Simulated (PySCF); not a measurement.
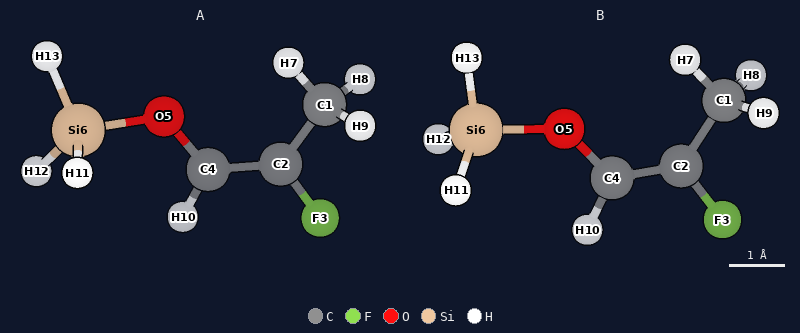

Two geometries of C$_{3}$H$_{7}$FOSi, drawn at one scale. One is the start of a relaxation, the other its converged end. Style: ball-and-stick. Shown at a tilt.

Method: PBE0-D3(BJ)/def2-SVP geometry optimisation, gas phase (PySCF). 

Which of the two is the end point?

Structure A is the relaxed one. The start comes from GFN2-xTB. Its atoms were then displaced at random by about 0.01 Å. After 17 geometry steps the energy has fallen by 21.1 kJ/mol. H11 moves most after the best rigid fit: 0.66 Å. By element the largest moves are H 0.66 Å, O 0.33 Å, C 0.28 Å, F 0.10 Å, Si 0.06 Å. Some distances before and after: C2–C4 1.289 → 1.336 Å, Si6–H12 1.452 → 1.495 Å, O5–Si6 1.634 → 1.676 Å, C1–H9 1.079 → 1.102 Å. Bond angles that change, for instance: C4–O5–Si6 133.5° → 124.5°, O5–Si6–H13 99.7° → 105.7°, O5–C4–H10 114.7° → 118.4°. Among other motions, groups turn about C4–O5 by about 25°. The run took 97 s on 1 thread of Arm Neoverse V1, with other jobs on the host.
